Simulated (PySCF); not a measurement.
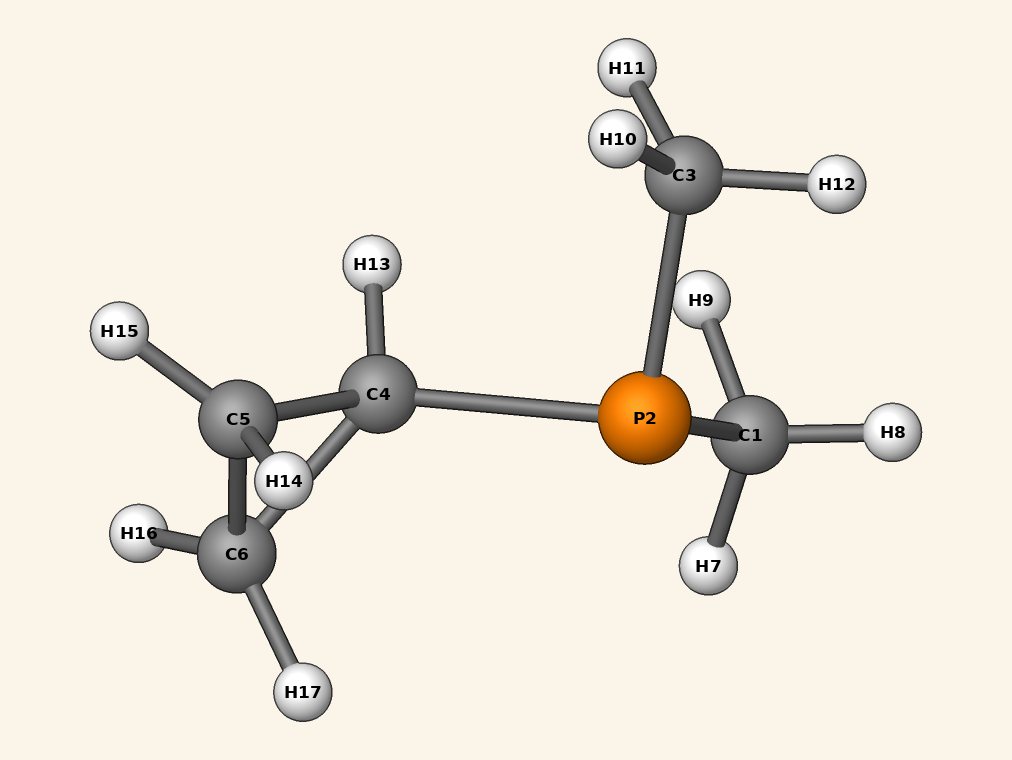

The questions are on isotropic NMR shieldings of the H atoms. Geometry: a distorted geometry made from a computed GFN2-xTB structure, not a minimum. Method: GIAO PBE0/pcSseg-1 NMR shielding, non-relativistic, gas phase (PySCF 2.14.0).

> Which H atom is the most shielded (lowest chemical shift)?

H8 (32.51 ppm).

> Which H atom is the least shielded (highest chemical shift)?

H9 (29.36 ppm).

> How wide is the range of H shifts?

3.15 ppm.

List the isotropic NMR shieldings of the H atoms.

| atom | σ (ppm) |
| --- | --- |
| H7 | 29.54 |
| H8 | 32.51 |
| H9 | 29.36 |
| H10 | 30.69 |
| H11 | 30.29 |
| H12 | 30.46 |
| H13 | 31.07 |
| H14 | 30.31 |
| H15 | 31.71 |
| H16 | 30.24 |
| H17 | 30.04 |

Timing: the PBE0/pcSseg-1 NMR shielding run behind this (17 atoms in its input) took 47 s on one thread of Intel Xeon Platinum 8488C, with a peak memory of 0.75 GiB. The host was shared, so the time is rough.
